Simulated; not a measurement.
Ge₆₂N (charge +1): geometry relaxation (part 1 of 2)

System: Ge₆₂N (defect cell, 63 atoms in the cell, total charge +1).
Method: DFT, PBEsol, PAW, plane waves.

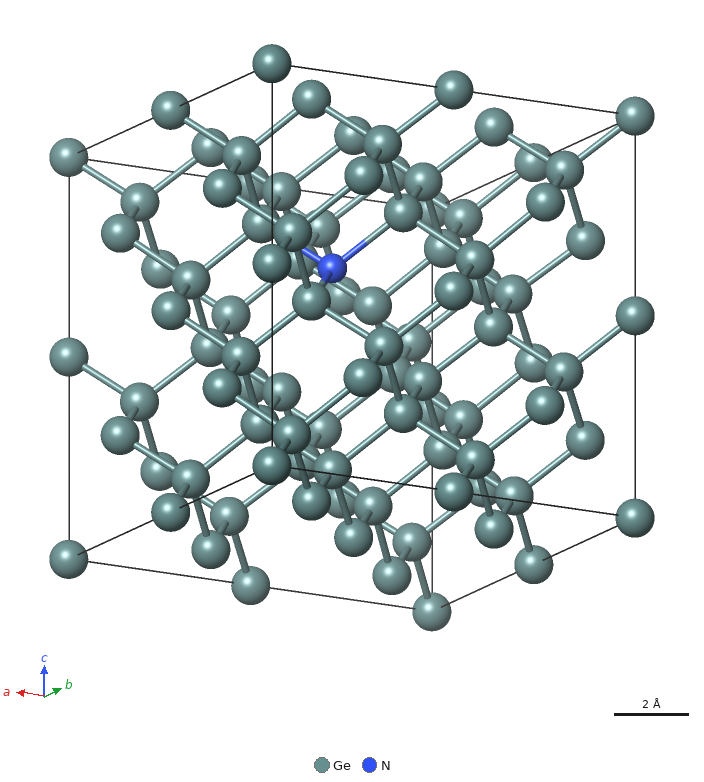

Figure 1. The starting structure (ball-and-stick view of the cell of the calculation, seen at an oblique angle). An atom can appear more than once, as a periodic image.

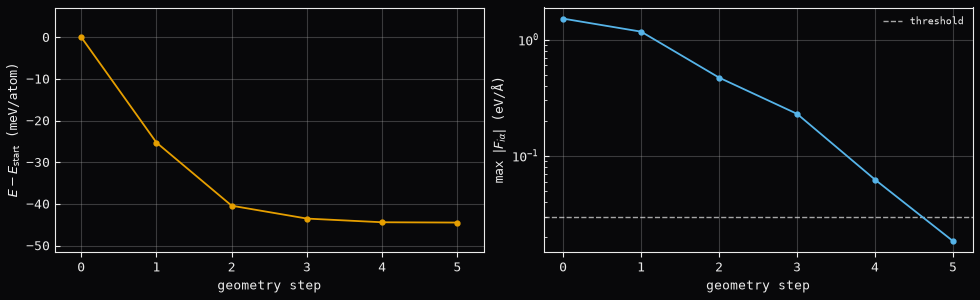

Figure 2. Progress of the relaxation, step by step (the first geometry is step 0 here and step 1 in the log).

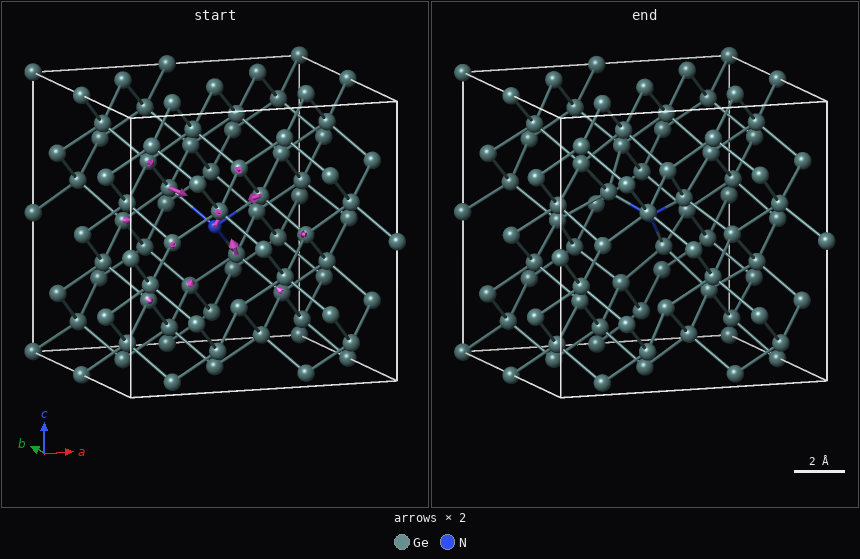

Figure 3. Before (left) and after (right) the relaxation, at one scale (ball-and-stick view of the cell of the calculation (origin shifted), seen slightly off an axis). The pink arrows give the displacements, magnified 2 times. N63 moves most: 0.60 Å. By element the largest moves are N 0.60 Å, Ge 0.41 Å. The cell stays as it was. Distances before and after: Ge38–N63 2.466 → 1.938 Å, Ge54–N63 2.461 → 1.939 Å, Ge22–N63 2.452 → 1.939 Å, Ge9–Ge16 2.392 → 2.484 Å. Among the angles that change: Ge26–Ge54–N63 108.3° → 120.7°, Ge28–Ge38–N63 109.2° → 120.6°, Ge60–Ge38–N63 109.7° → 120.6°. The energy falls by 44.5 meV per atom in 5 geometry steps. The largest force component goes from 1.5 to 0.018 eV/Å. (Atoms are counted from 1 in the order of the input.)

These pictures come from the run below.

**Input**
```yaml
crystal:
  lattice:
    - [11.351184, 0.000000, 0.000000]
    - [0.000000, 11.351184, 0.000000]
    - [0.000000, 0.000000, 11.351184]
  atoms:
    - { symbol: Ge, position: [0.000045, 0.998524, 0.999159] }
    - { symbol: Ge, position: [0.998755, 0.997067, 0.502932] }
    - { symbol: Ge, position: [0.999596, 0.499467, 0.999622] }
    - { symbol: Ge, position: [0.001472, 0.504533, 0.499713] }
    - { symbol: Ge, position: [0.499558, 0.999667, 0.998929] }
    - { symbol: Ge, position: [0.499428, 0.999526, 0.498412] }
    - { symbol: Ge, position: [0.497683, 0.503056, 0.001415] }
    - { symbol: Ge, position: [0.124461, 0.122883, 0.127048] }
    - { symbol: Ge, position: [0.126543, 0.126050, 0.623534] }
    - { symbol: Ge, position: [0.124323, 0.625727, 0.125313] }
    - { symbol: Ge, position: [0.128477, 0.626700, 0.626442] }
    - { symbol: Ge, position: [0.627517, 0.122902, 0.125896] }
    - { symbol: Ge, position: [0.625187, 0.127081, 0.626012] }
    - { symbol: Ge, position: [0.623587, 0.623479, 0.125414] }
    - { symbol: Ge, position: [0.250324, 0.249362, 0.997850] }
    - { symbol: Ge, position: [0.245488, 0.250125, 0.501584] }
    - { symbol: Ge, position: [0.248912, 0.749694, 0.997237] }
    - { symbol: Ge, position: [0.250781, 0.749897, 0.499826] }
    - { symbol: Ge, position: [0.749474, 0.250175, 0.997425] }
    - { symbol: Ge, position: [0.750563, 0.248623, 0.500099] }
    - { symbol: Ge, position: [0.750731, 0.748091, 0.001684] }
    - { symbol: Ge, position: [0.751398, 0.748781, 0.499107] }
    - { symbol: Ge, position: [0.373846, 0.376780, 0.125016] }
    - { symbol: Ge, position: [0.372375, 0.371890, 0.624825] }
    - { symbol: Ge, position: [0.371782, 0.876485, 0.124010] }
    - { symbol: Ge, position: [0.372760, 0.876035, 0.621288] }
    - { symbol: Ge, position: [0.874833, 0.373753, 0.127710] }
    - { symbol: Ge, position: [0.874259, 0.374804, 0.622557] }
    - { symbol: Ge, position: [0.876613, 0.874861, 0.121041] }
    - { symbol: Ge, position: [0.873752, 0.875224, 0.624680] }
    - { symbol: Ge, position: [0.249202, 0.000222, 0.246614] }
    - { symbol: Ge, position: [0.248365, 0.000957, 0.752279] }
    - { symbol: Ge, position: [0.250083, 0.499197, 0.252022] }
    - { symbol: Ge, position: [0.250034, 0.501649, 0.753022] }
    - { symbol: Ge, position: [0.750198, 0.000060, 0.250316] }
    - { symbol: Ge, position: [0.748592, 0.001349, 0.753112] }
    - { symbol: Ge, position: [0.752795, 0.497938, 0.251443] }
    - { symbol: Ge, position: [0.750002, 0.499428, 0.749864] }
    - { symbol: Ge, position: [0.372408, 0.124803, 0.374831] }
    - { symbol: Ge, position: [0.376206, 0.123612, 0.874937] }
    - { symbol: Ge, position: [0.375639, 0.624089, 0.377658] }
    - { symbol: Ge, position: [0.373633, 0.623499, 0.874397] }
    - { symbol: Ge, position: [0.877291, 0.127305, 0.376656] }
    - { symbol: Ge, position: [0.874433, 0.123864, 0.874757] }
    - { symbol: Ge, position: [0.875690, 0.622860, 0.375035] }
    - { symbol: Ge, position: [0.874513, 0.625409, 0.874079] }
    - { symbol: Ge, position: [0.999184, 0.250103, 0.248884] }
    - { symbol: Ge, position: [0.999495, 0.252169, 0.751489] }
    - { symbol: Ge, position: [0.997862, 0.749497, 0.251023] }
    - { symbol: Ge, position: [0.997903, 0.750833, 0.747320] }
    - { symbol: Ge, position: [0.498842, 0.252210, 0.248881] }
    - { symbol: Ge, position: [0.502288, 0.244043, 0.751015] }
    - { symbol: Ge, position: [0.500667, 0.752402, 0.251501] }
    - { symbol: Ge, position: [0.499102, 0.749707, 0.751666] }
    - { symbol: Ge, position: [0.123156, 0.374273, 0.373377] }
    - { symbol: Ge, position: [0.123778, 0.374389, 0.873953] }
    - { symbol: Ge, position: [0.126858, 0.874852, 0.375284] }
    - { symbol: Ge, position: [0.125049, 0.875476, 0.877090] }
    - { symbol: Ge, position: [0.622414, 0.372030, 0.377773] }
    - { symbol: Ge, position: [0.624795, 0.374996, 0.875329] }
    - { symbol: Ge, position: [0.623317, 0.876202, 0.373746] }
    - { symbol: Ge, position: [0.624604, 0.871521, 0.877332] }
    - { symbol: N, position: [0.625599, 0.626895, 0.625473] }
  symmetry: { detect: false }
kpoints:
  mp_grid: { grid: [1, 1, 1], shift: [0.25, 0.25, 0.25] }
hamiltonian:
  xc: pbesol
total_charge: 1
scf:
  occupations: { method: fermi_dirac, width: 0.01 }
relax:
  f_tol: 0.03
  max_steps: 80
  escape_saddle: false
  adjacent_minimum: "off"
output:
  forces: true
  eigenvalues: true
  populations: true
  charged_corrections: { epsilon: 16 }
```

Launch command:
```bash
dft run in.yaml --threads 4 --pin off --max-ram 42750MiB --runs-dir r --events-out ev --progress --plain --backend cuda --devices 0, --max-vram 37GiB
```

**The program's output**
```
Pseudopotentials: kind: paw
Functional definition: PBEsol
  exchange = pbesol_x
  correlation = pbesol_c
Crystal: 63 atoms, lattice volume = 1462.593 Å³
Basis set: ecut = 420 eV, 28425 PW (Γ), exchange–correlation on 160×160×160 points (8 copies of the dense FFT grid, shifted against one another)
Bands: 524, of which v1, the nominal top of the filled ones, is band 436 counted from 1 (435 counted from 0)
Symmetry: 1 space group operations
k-points: 1
Non-local potential: Ge, projectors of the file, l = 0: 2, l = 1: 2, l = 2: 3, l = 3: 1
Non-local potential: N, projectors of the file, l = 0: 2, l = 1: 2, l = 2: 1
PAW form: soft (Blöchl's): semilocal exchange-correlation on the pseudo side does not see the compensation charge
PAW frozen core: Ge, regenerated for the run's functional, and the local potential with it (the file was generated under x = pbe(κ = 0.804, μ = 0.2195149727645171), c = pbe(β = 0.06672455060314922))
PAW frozen core: N, regenerated for the run's functional, and the local potential with it (the file was generated under x = pbe(κ = 0.804, μ = 0.2195149727645171), c = pbe(β = 0.06672455060314922))
PAW one-centre angular grid: Ge, 590 points (default); XC on 64 Gauss nodes
PAW one-centre angular grid: N, 110 points (default); XC on 64 Gauss nodes
Initial density: superposition of atomic densities (neutral atoms scaled as one to the charged cell's electrons: chi_scale 0, normalization atom), corrected by the library's trained network
Initial wavefunctions: pseudopotential atomic-orbital guess
Functional: x = pbesol(κ = 0.804, μ = 0.12345679012345678), c = pbesol(β = 0.046)
SCF iter   1: F=—  HF=-264097.485955 eV  |F-HF|=—  |Δ(HF+E_count)|=         —  Δρ=6.54e-3  dr2=1.86e0  ethr=1.77e-3  ⟨swp⟩=6.0  Hψ=1866  notcnv=0
preconditioner: auto → Resta (q_TF=auto, 2.503 Å⁻¹)  ε∞=2.7  [insulator: Δε(μ)=0.781 eV  Ē_g=22.303 eV  σ=0.010 eV  W_gap=1.00  n_scr=388 (ndim 8)  ℏωp=28.7 eV  f_vac=0.083  D(μ)=0.00/eV (n_scr^D=0)  ε∞_Penn≈2.7]
SCF iter   2: F=—  HF=-264097.314459 eV  |F-HF|=—  |Δ(HF+E_count)|=   1.71e-1  Δρ=5.85e-3  dr2=1.44e0  ethr=2.13e-4  ⟨swp⟩=3.0  Hψ=735  notcnv=0  defer=84
SCF iter   3: F=—  HF=-264097.213964 eV  |F-HF|=—  |Δ(HF+E_count)|=   1.00e-1  Δρ=4.52e-3  dr2=5.17e-1  ethr=1.66e-4  ⟨swp⟩=3.0  Hψ=571  notcnv=0  defer=84
SCF iter   4: F=—  HF=-264097.169926 eV  |F-HF|=—  |Δ(HF+E_count)|=   4.40e-2  Δρ=1.45e-3  dr2=5.31e-2  ethr=5.93e-5  ⟨swp⟩=2.0  Hψ=733  notcnv=0  defer=84
SCF iter   5: F=—  HF=-264097.166981 eV  |F-HF|=—  |Δ(HF+E_count)|=   2.94e-3  Δρ=6.05e-4  dr2=5.70e-3  ethr=6.09e-6  ⟨swp⟩=2.0  Hψ=511  notcnv=0  defer=84
SCF iter   6: F=—  HF=-264097.168520 eV  |F-HF|=—  |Δ(HF+E_count)|=   1.54e-3  Δρ=2.08e-4  dr2=8.93e-4  ethr=6.54e-7  ⟨swp⟩=3.0  Hψ=877  notcnv=0  defer=84
SCF iter   7: F=—  HF=-264097.168892 eV  |F-HF|=—  |Δ(HF+E_count)|=   3.72e-4  Δρ=6.87e-5  dr2=9.83e-5  ethr=1.02e-7  ⟨swp⟩=2.0  Hψ=564  notcnv=0  defer=84
SCF iter   8: F=—  HF=-264097.168955 eV  |F-HF|=—  |Δ(HF+E_count)|=   6.23e-5  Δρ=2.71e-5  dr2=4.89e-5  ethr=2.58e-9  ⟨swp⟩=10.0  Hψ=2457  notcnv=0
SCF iter   9: F=-264097.168956 eV  HF=-264097.168957 eV  |F-HF|=2.66e-7  |Δ(HF+E_count)|=   1.84e-6  Δρ=1.11e-5  dr2=3.47e-6  ethr=2.58e-9  ⟨swp⟩=4.0  Hψ=1763  notcnv=0
SCF 1 converged in 9 iterations: F = -264097.168956 eV  dr2 = 3.47e-6
  greatest PAW one-centre occupation: 0.998 electrons in one spin orbital (limit 2), on the Ge atom at site 21 (counted from 0), in its partial waves of l = 2
relax step   1: F+E_penalty+E_count = -264097.16895634 eV  Δ(F+E_penalty+E_count) = +0.000e0 eV  max|allowed force component| = 1.517e0 eV/Å  Δτ_max = 0.0000 Å  (9 SCF iters, dr2 threshold 2.25e-5 eV, accepted)
Initial density: handed on by an earlier stage of this run
Initial wavefunctions: those handed on with the density
iter 1 solved again at ethr=5.91e-5 eV; its pass at ethr=3.10e-3 eV (dr2=5.15e-1 eV) is discarded
SCF iter   1: F=—  HF=-264098.854813 eV  |F-HF|=—  |Δ(HF+E_count)|=         —  Δρ=6.27e-3  dr2=5.15e-1  ethr=5.91e-5  ⟨swp⟩=1.0  Hψ=1519  notcnv=0  defer=84
preconditioner: auto → Resta (q_TF=auto, 2.503 Å⁻¹)  ε∞=2.7  [insulator: Δε(μ)=0.692 eV  Ē_g=22.213 eV  σ=0.010 eV  W_gap=1.00  n_scr=388 (ndim 8)  ℏωp=28.7 eV  f_vac=0.067  D(μ)=0.00/eV (n_scr^D=0)  ε∞_Penn≈2.7]
SCF iter   2: F=—  HF=-264098.839639 eV  |F-HF|=—  |Δ(HF+E_count)|=   1.52e-2  Δρ=4.92e-3  dr2=6.76e-1  ethr=5.91e-5  ⟨swp⟩=3.0  Hψ=577  notcnv=0  defer=84
SCF iter   3: F=—  HF=-264098.770721 eV  |F-HF|=—  |Δ(HF+E_count)|=   6.89e-2  Δρ=2.42e-3  dr2=6.31e-2  ethr=5.91e-5  ⟨swp⟩=3.0  Hψ=734  notcnv=0  defer=84
SCF iter   4: F=—  HF=-264098.763740 eV  |F-HF|=—  |Δ(HF+E_count)|=   6.98e-3  Δρ=6.01e-4  dr2=7.58e-3  ethr=7.24e-6  ⟨swp⟩=2.0  Hψ=570  notcnv=0  defer=84
SCF iter   5: F=—  HF=-264098.763069 eV  |F-HF|=—  |Δ(HF+E_count)|=   6.71e-4  Δρ=1.83e-4  dr2=6.31e-4  ethr=8.70e-7  ⟨swp⟩=2.0  Hψ=570  notcnv=0  defer=84
SCF iter   6: F=-264098.763126 eV  HF=-264098.763137 eV  |F-HF|=1.10e-5  |Δ(HF+E_count)|=   6.81e-5  Δρ=7.26e-5  dr2=9.57e-5  ethr=1.15e-8  ⟨swp⟩=7.0  Hψ=2606  notcnv=0
SCF 2 converged in 6 iterations: F = -264098.763126 eV  dr2 = 9.57e-5
relax step   2: F+E_penalty+E_count = -264098.76312615 eV  Δ(F+E_penalty+E_count) = -1.594e0 eV  max|allowed force component| = 1.172e0 eV/Å  Δτ_max = 0.1913 Å  (6 SCF iters, dr2 threshold 1.00e-4 eV, accepted)
preconditioner: auto → Resta (q_TF=auto, 2.503 Å⁻¹)  ε∞=2.7  [insulator: Δε(μ)=0.636 eV  Ē_g=22.216 eV  σ=0.010 eV  W_gap=1.00  n_scr=388 (ndim 8)  ℏωp=28.7 eV  f_vac=0.067  D(μ)=0.00/eV (n_scr^D=0)  ε∞_Penn≈2.7]
relax step   3: F+E_penalty+E_count = -264099.71735335 eV  Δ(F+E_penalty+E_count) = -9.542e-1 eV  max|allowed force component| = 4.712e-1 eV/Å  Δτ_max = 0.1949 Å  (7 SCF iters, dr2 threshold 8.58e-5 eV, accepted)
preconditioner: auto → Resta (q_TF=auto, 2.503 Å⁻¹)  ε∞=2.7  [insulator: Δε(μ)=0.642 eV  Ē_g=22.227 eV  σ=0.010 eV  W_gap=1.00  n_scr=388 (ndim 8)  ℏωp=28.7 eV  f_vac=0.066  D(μ)=0.00/eV (n_scr^D=0)  ε∞_Penn≈2.7]
  greatest PAW one-centre occupation: 0.998 electrons in one spin orbital (limit 2), on the Ge atom at site 37 (counted from 0), in its partial waves of l = 2
relax step   4: F+E_penalty+E_count = -264099.91179218 eV  Δ(F+E_penalty+E_count) = -1.944e-1 eV  max|allowed force component| = 2.299e-1 eV/Å  Δτ_max = 0.1981 Å  (7 SCF iters, dr2 threshold 3.59e-5 eV, accepted)
SCF iter   1: F=—  HF=-264099.973830 eV  |F-HF|=—  |Δ(HF+E_count)|=         —  Δρ=3.17e-3  dr2=6.65e-2  ethr=1.77e-4  ⟨swp⟩=5.0  Hψ=1131  notcnv=0  defer=82
preconditioner: auto → Resta (q_TF=auto, 2.503 Å⁻¹)  ε∞=2.7  [insulator: Δε(μ)=0.672 eV  Ē_g=22.223 eV  σ=0.010 eV  W_gap=1.00  n_scr=388 (ndim 8)  ℏωp=28.7 eV  f_vac=0.066  D(μ)=0.00/eV (n_scr^D=0)  ε∞_Penn≈2.7]
SCF iter   2: F=—  HF=-264099.967273 eV  |F-HF|=—  |Δ(HF+E_count)|=   6.56e-3  Δρ=1.62e-3  dr2=2.10e-2  ethr=7.63e-6  ⟨swp⟩=2.0  Hψ=735  notcnv=0  defer=82
SCF iter   3: F=—  HF=-264099.968154 eV  |F-HF|=—  |Δ(HF+E_count)|=   8.81e-4  Δρ=7.40e-4  dr2=1.10e-2  ethr=2.41e-6  ⟨swp⟩=2.0  Hψ=574  notcnv=0  defer=82
SCF iter   4: F=—  HF=-264099.968848 eV  |F-HF|=—  |Δ(HF+E_count)|=   6.94e-4  Δρ=1.08e-4  dr2=4.58e-4  ethr=1.26e-6  ⟨swp⟩=2.0  Hψ=574  notcnv=0  defer=82
SCF iter   5: F=—  HF=-264099.967417 eV  |F-HF|=—  |Δ(HF+E_count)|=   1.43e-3  Δρ=5.65e-5  dr2=1.50e-4  ethr=5.25e-8  ⟨swp⟩=2.0  Hψ=863  notcnv=0  defer=82
SCF iter   6: F=—  HF=-264099.967408 eV  |F-HF|=—  |Δ(HF+E_count)|=   9.73e-6  Δρ=2.95e-5  dr2=1.54e-5  ethr=1.72e-8  ⟨swp⟩=2.0  Hψ=568  notcnv=0  defer=82
SCF iter   7: F=-264099.967410 eV  HF=-264099.967409 eV  |F-HF|=9.66e-7  |Δ(HF+E_count)|=   9.65e-7  Δρ=1.17e-5  dr2=1.85e-6  ethr=9.79e-10  ⟨swp⟩=11.0  Hψ=2237  notcnv=0
SCF 5 converged in 7 iterations: F = -264099.967410 eV  dr2 = 1.85e-6
relax step   5: F+E_penalty+E_count = -264099.96740955 eV  Δ(F+E_penalty+E_count) = -5.562e-2 eV  max|allowed force component| = 6.241e-2 eV/Å  Δτ_max = 0.1421 Å  (7 SCF iters, dr2 threshold 8.54e-6 eV, accepted)
```

Cost: the PBEsol relaxation behind this (63 atoms in its input) needed 11 s on one NVIDIA H100 GPU, with 4 threads of AMD EPYC 7R13. The host was shared, and the program was a development build.
